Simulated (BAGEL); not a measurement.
**BHBr (SMILES [BH]Br): UHF/def2-TZVPPD (density fitting with qzvpp-jkfit)**

Aim: the vertical ionisation energy of BHBr at UHF/def2-TZVPPD (density fitting with qzvpp-jkfit), from 2 runs. 

Program for the calculation: BAGEL 1.2.2.

24 further runs of the same task are left out: 24 set aside as unsound or not needed.

## (1) The molecule

The species is BHBr (3 atoms), meant as a doublet with charge 0. As SMILES, `[BH]Br`. The shape is that of a PBE0-D4/def2-TZVP optimisation.

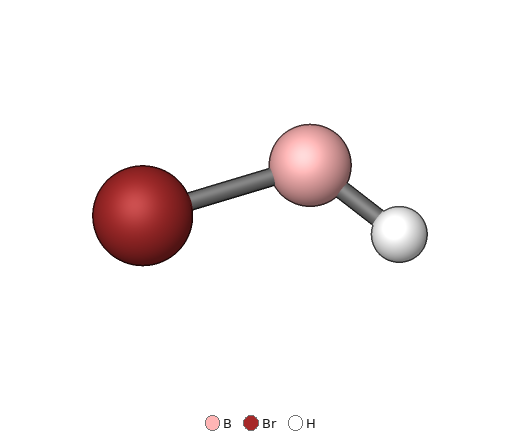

The structure, seen from a chosen angle (boron pink, bromine red, hydrogen white).

## (2) A single-point energy at UHF/def2-TZVPPD (density fitting with qzvpp-jkfit)

hf.json

```json
{ "bagel" : [

{
  "title" : "molecule",
  "basis" : "def2-tzvppd.json",
  "df_basis" : "qzvpp-jkfit",
  "angstrom" : true,
  "geometry" : [
    { "atom" : "B", "xyz" : [      -0.094500,      -0.523000,      -0.115700 ] },
    { "atom" : "Br", "xyz" : [       1.181000,       0.563200,       0.709800 ] },
    { "atom" : "H", "xyz" : [      -1.097400,      -0.105000,      -0.607300 ] }
  ]
},

{ "title" : "uhf", "nopen" : 1 },

{ "title" : "print", "file" : "orbitals.molden", "orbitals" : true }

]}
```

The basis set def2-TZVPPD is read from a file made from the Basis Set Exchange's data (not shown).

The run is started by

```bash
$ BAGEL_NUM_THREADS=1 BAGEL hf.json > hf.out
```

The program printed:

```text
* using 1 threads per process

  ===============================================================
  ===============================================================

  *** Geometry ***

  { "atom" : "B", "xyz" : [     -0.178579,     -0.988327,     -0.218641 ] },
  { "atom" : "Br", "xyz" : [      2.231767,      1.064294,      1.341328 ] },
  { "atom" : "H", "xyz" : [     -2.073785,     -0.198421,     -1.147631 ] },

  Number of auxiliary basis functions:      359

  Since a DF basis is specified, we compute 2- and 3-index integrals:
    o Being stored without compression. Storage requirement is 0.035 GB

  Number of basis functions:      111
  Number of electrons      :       41

    * METHOD: MOLECULE                             0.27

  *** Open-shell HF ***

  === Nuclear Repulsion ===
    58.6237283535

      * DIIS with orbital gradients will be used.

  === UHF iteration (def2-tzvppd.json) ===
      0      -2597.60035996          0.01383510           0.14
      1      -2597.63916069          0.00610125           0.14
      2      -2597.64681788          0.00271024           0.14
      3      -2597.64861796          0.00135617           0.15
      4      -2597.64944603          0.00030238           0.14
      5      -2597.64952756          0.00014391           0.14
      6      -2597.64955812          0.00003932           0.14
      7      -2597.64956361          0.00001691           0.14
      8      -2597.64956512          0.00000465           0.14
      9      -2597.64956524          0.00000171           0.14
     10      -2597.64956526          0.00000081           0.14
     11      -2597.64956526          0.00000036           0.15
     12      -2597.64956526          0.00000018           0.14
     13      -2597.64956526          0.00000010           0.14
     14      -2597.64956526          0.00000006           0.14
     15      -2597.64956526          0.00000003           0.14
     16      -2597.64956526          0.00000001           0.13
     17      -2597.64956526          0.00000001           0.14
    * SCF iteration converged.

    * S^2 (UHF) is 0.7558

    * Permanent dipole moment:
           (    0.212863,    -0.030544,     0.111542) a.u.

    * METHOD: UHF                                  2.88

    * METHOD: PRINT                                0.03

  ===============================================================
```

Run time: 3.6 s. Hardware: 1 thread of Intel Xeon Platinum 8259CL at 2.50GHz (Skylake/Cascade Lake), shared host; peak memory 0.11 GiB.

## (3) The singlet cation at the same level

input.json

```json
{ "bagel" : [

{
  "title" : "molecule",
  "basis" : "def2-tzvppd.json",
  "df_basis" : "qzvpp-jkfit",
  "angstrom" : true,
  "geometry" : [
    { "atom" : "B", "xyz" : [   -0.094500,   -0.523000,   -0.115700 ] },
    { "atom" : "Br", "xyz" : [    1.181000,    0.563200,    0.709800 ] },
    { "atom" : "H", "xyz" : [   -1.097400,   -0.105000,   -0.607300 ] }
  ]
},
{
  "title" : "hf",
  "charge" : 1
},
{
  "title" : "print",
  "file" : "orbitals.molden",
  "orbitals" : true
}

]}
```

The basis set def2-TZVPPD is read from a file made from the Basis Set Exchange's data (not shown).

The run is started by

```bash
$ BAGEL_NUM_THREADS=1 BAGEL input.json > input.out
```

The program printed:

```text
* using 1 threads per process

  ===============================================================
  ===============================================================

  *** Geometry ***

  { "atom" : "B", "xyz" : [     -0.178579,     -0.988327,     -0.218641 ] },
  { "atom" : "Br", "xyz" : [      2.231767,      1.064294,      1.341328 ] },
  { "atom" : "H", "xyz" : [     -2.073785,     -0.198421,     -1.147631 ] },

  Number of auxiliary basis functions:      359

  Since a DF basis is specified, we compute 2- and 3-index integrals:
    o Being stored without compression. Storage requirement is 0.035 GB

  Number of basis functions:      111
  Number of electrons      :       41

    * METHOD: MOLECULE                             0.27

  *** RHF ***

  === Nuclear Repulsion ===
    58.6237283535

      * DIIS with orbital gradients will be used.

  === RHF iteration (def2-tzvppd.json) ===
      0      -2597.25562501          0.01257797           0.07
      1      -2597.31980956          0.00616806           0.06
      2      -2597.33518462          0.00156975           0.06
      3      -2597.33665794          0.00048834           0.06
      4      -2597.33680504          0.00014822           0.06
      5      -2597.33683371          0.00005280           0.07
      6      -2597.33683861          0.00001663           0.06
      7      -2597.33683903          0.00000448           0.07
      8      -2597.33683905          0.00000171           0.06
      9      -2597.33683905          0.00000064           0.06
     10      -2597.33683905          0.00000024           0.06
     11      -2597.33683905          0.00000010           0.06
     12      -2597.33683905          0.00000004           0.06
     13      -2597.33683905          0.00000002           0.06
     14      -2597.33683905          0.00000001           0.06
    * SCF iteration converged.

    * Permanent dipole moment:
           (    1.367603,     1.250105,     0.895690) a.u.

    * METHOD: HF                                   1.32

    * METHOD: PRINT                                0.03

  ===============================================================
```

It took 1.9 s on 1 thread of Intel Xeon Platinum 8259CL at 2.50GHz (Skylake/Cascade Lake), shared host; peak memory 0.12 GiB.

## (4) Summary of results

Level: UHF/def2-TZVPPD (density fitting with qzvpp-jkfit).

| quantity | value |
| --- | --- |
| doublet BHBr: total energy | -2597.64957 Eh |
| doublet BHBr: dipole moment | 0.62 D |
| doublet BHBr: ⟨S²⟩ | 0.756 |
| singlet cation: total energy | -2597.33684 Eh |
| singlet cation: HOMO energy | -19.00 eV |
| singlet cation: LUMO energy | -7.34 eV |
| singlet cation: HOMO–LUMO gap | 11.65 eV |
| vertical ionisation energy (to the singlet cation) | 8.510 eV |

What this shows: Removing an electron at fixed nuclei costs 8.51 eV (821 kJ/mol). Only the singlet of the ionised species was computed; a triplet could lie lower.
